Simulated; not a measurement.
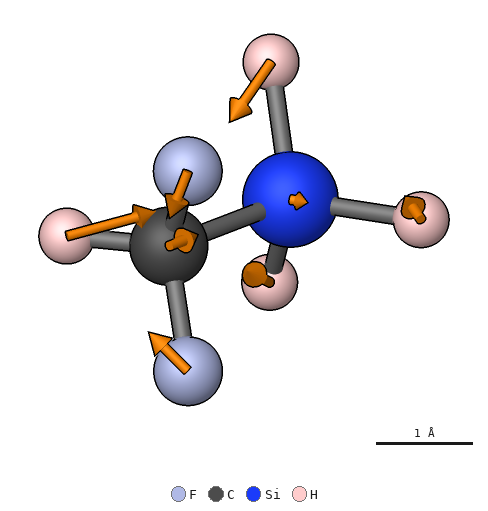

This is a relaxation of CH₄F₂Si. The starting structure is drawn; orange arrows show the displacements, magnified 30 times. The two geometries are superimposed by the best rigid fit.

A ball-and-stick model, seen from a free direction.



Computed with RKS PBE0-D4/def2-TZVP. Settings: force threshold 0.005 eV/Å; at most 200 steps.

### Describe the change and its energy.

Over 5 geometry steps the energy falls by 2.61 kJ/mol. Largest force component: 0.61 eV/Å at the start, 0.0018 eV/Å at the end. An H atom moves most after the best rigid fit: 0.035 Å. Largest moves by element: H 0.035 Å, F 0.020 Å, C 0.016 Å, Si 0.007 Å. Some distances before and after: C–H 1.117 → 1.097 Å, H–Si 1.499 → 1.481 Å, C–Si 1.934 → 1.920 Å, C–F 1.376 → 1.366 Å. The run took 18 s on 2 threads of Arm Neoverse V2 (shared host).
